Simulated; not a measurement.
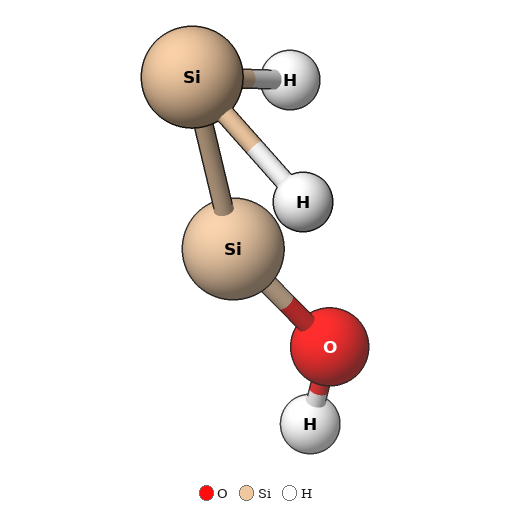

Charge +1, singlet. The computed structure is the end point of a PBE0-D4/def2-TZVP optimisation. No frequency run is at hand to confirm it as a minimum. Method: RKS PBE0-D4/def2-TZVPP.

Predict the main results.

The species is H3OSi2(+).
- HOMO energy (Kohn–Sham orbital): −13.72 eV
- LUMO energy (Kohn–Sham orbital): −8.03 eV
- HOMO–LUMO gap: 5.68 eV

Run time: a run of the PBE0-D4/def2-TZVPP calculation behind this (6 atoms in its input) took 1.9 s of wall time on 2 threads of Intel Xeon Platinum 8259CL. The host was shared with other jobs. The program was a development build.
